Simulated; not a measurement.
# TiAl/LiF/TiAl, plane by plane

A film of LiF between TiAl on both sides, with empty space beyond the electrodes. The picture shows the structure after relaxing the atoms with PBE.

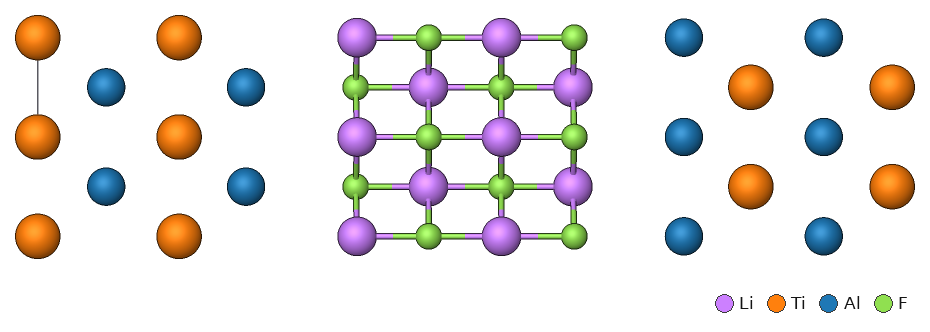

LiF has the rock-salt structure here. Left to right the picture shows four planes of TiAl, four planes that hold Li and F, and four planes of TiAl. From its first to its last plane the LiF film measures 6.17 Å. On both sides the electrode's nearest plane stands 3.13 Å away. To share one net in the plane, the materials are stretched (+) or compressed (−) along the interface: LiF by −2.0 %.

| plane | atoms | distance to the next (Å) |
| --- | --- | --- |
| 1 | 1 Ti | 1.94 |
| 2 | 1 Al | 2.07 |
| 3 | 1 Ti | 1.90 |
| 4 | 1 Al | 3.13 |
| 5 | 1 F and 1 Li | 2.05 |
| 6 | 1 F and 1 Li | 2.07 |
| 7 | 1 F and 1 Li | 2.05 |
| 8 | 1 F and 1 Li | 3.13 |
| 9 | 1 Al | 1.90 |
| 10 | 1 Ti | 2.07 |
| 11 | 1 Al | 1.94 |
| 12 | 1 Ti |  |

Run time: 76 s on 4 threads of Arm Neoverse V1, shared host (relaxation of atoms, PBE, LiTiAlF, 16 atoms, k-mesh 8×8×1, cutoff 420 eV).
